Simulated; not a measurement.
# Infrared and Raman lines of MoTe₂

A single layer of MoTe₂ with a hexagonal cell, 3.6 Å from its lowest to its highest nuclei; a = 3.491 Å in the plane. The modes were computed with PBEsol by linear response (a plane-wave cutoff of 420 eV and 12 × 12 × 1 k-points). Each line is drawn with a width of 12 cm⁻¹, chosen for the plot; the lines are those of transverse modes.

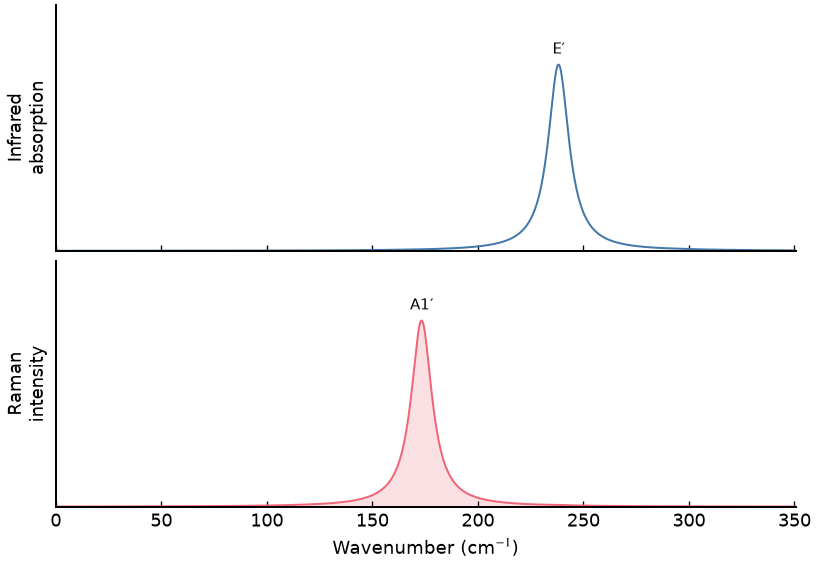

Of the 9 modes at the zone centre three are acoustic. The other 6 lie at four frequencies. Only the E′ mode at 238.2 cm⁻¹ shows in the infrared spectrum. Only the A1′ mode at 173.3 cm⁻¹ shows in the Raman spectrum. The mode at 118 cm⁻¹ has next to no strength in either spectrum.

Run time: 8.3 min on 8 threads of Arm Neoverse V2, shared host (DFPT phonons and Raman tensors, PBEsol, Te2Mo, 3 atoms, k-mesh 12×12×1, cutoff 420 eV).
